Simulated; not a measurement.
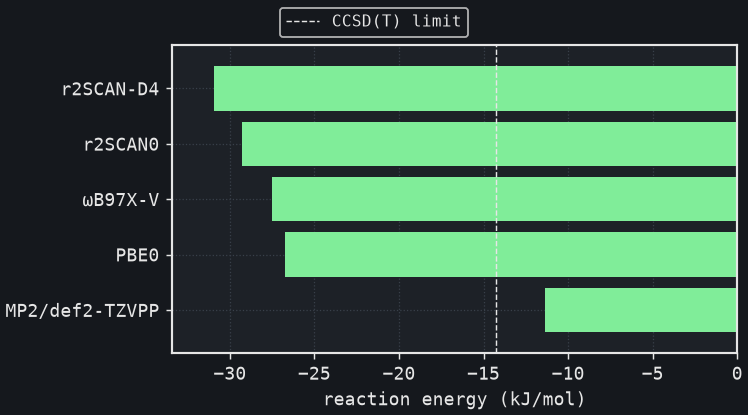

Electronic reaction energy of CH₆N₂O₂ (NC(N)(O)O) + HF (F) → CH₄FNO₂ (NC(O)(O)F) + NH₃ (N) (SMILES in brackets) at several levels (functionals in def2-TZVPP unless a basis is named), isolated molecules at PBE0-D4 triple-zeta geometries, minima by their frequencies, no zero-point or thermal terms. The line is frozen-core CCSD(T) at the basis limit (MP2 extrapolated from triple and quadruple zeta, plus CCSD(T) less MP2 in a smaller set). No dispersion term is added to r2SCAN0 and PBE0. The distance of MP2/def2-TZVPP to the limit includes basis error.

What range do the values span, the line included?

From −30.9 kJ/mol (r2SCAN-D4) to −11.4 kJ/mol (MP2/def2-TZVPP).

Which level comes closest to the line (CCSD(T) limit), and which misses most?

Closest MP2/def2-TZVPP (−11.4 kJ/mol), against −14.2 kJ/mol; farthest r2SCAN-D4 (−30.9 kJ/mol).
